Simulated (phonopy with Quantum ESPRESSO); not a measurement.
# Ta₂N: zone-centre modes as displacements

A single layer of Ta₂N with a hexagonal cell, 2.3 Å from its lowest to its highest nuclei, a = 3.043 Å in the plane. The arrows show how the atoms move in two of the vibrations at the zone centre; half a period later all arrows turn round. Modes computed with LDA in Quantum ESPRESSO and phonopy from the forces in 1 × 1 × 1 supercells with displaced atoms.

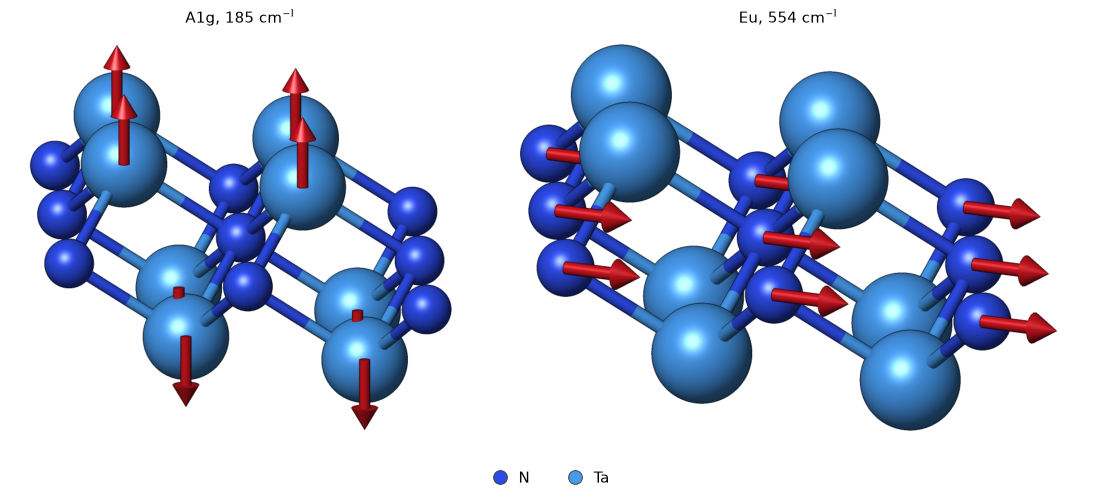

The A1g mode at 185 cm⁻¹: only Ta atoms move. The Eu mode at 554 cm⁻¹ is twofold, so the motion can also point elsewhere; in it N has 96 % of the kinetic energy.

Cost of the run (Quantum ESPRESSO, forces on displaced supercells, LDA, Ta2N, 3 atoms, k-mesh 15×15×1, supercell 1×1×1): 8.5 min of wall time on 2 threads of Arm Neoverse V1, shared host.

[This study's Quantum ESPRESSO runs used version 7.5.]
